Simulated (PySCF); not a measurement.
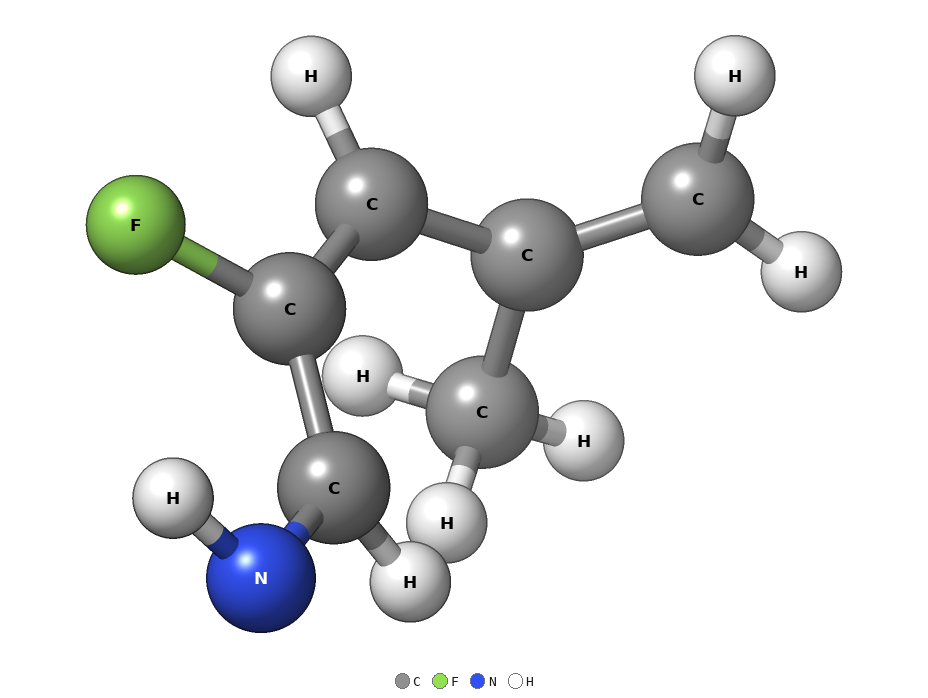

Geometry: a frame of a GFN2-xTB molecular-dynamics simulation, not a minimum. Level of theory: PBE0/pcSseg-1, gas phase (PySCF 2.14.0).

Predict the main results.

The species is C6H8FN (`[H]/N=C\C(F)=C/C(=C)C`).
- dipole moment: 2.63 D
- HOMO energy (Kohn–Sham orbital): −7.26 eV
- LUMO energy (Kohn–Sham orbital): −2.11 eV
- HOMO–LUMO gap: 5.15 eV

Cost: the PBE0/pcSseg-1 NMR shielding run behind this (16 atoms in its input) took 18 s (wall time) on one thread of AMD EPYC 7B13, with a peak memory of 0.81 GiB. The host was shared with other jobs, which can slow a run.
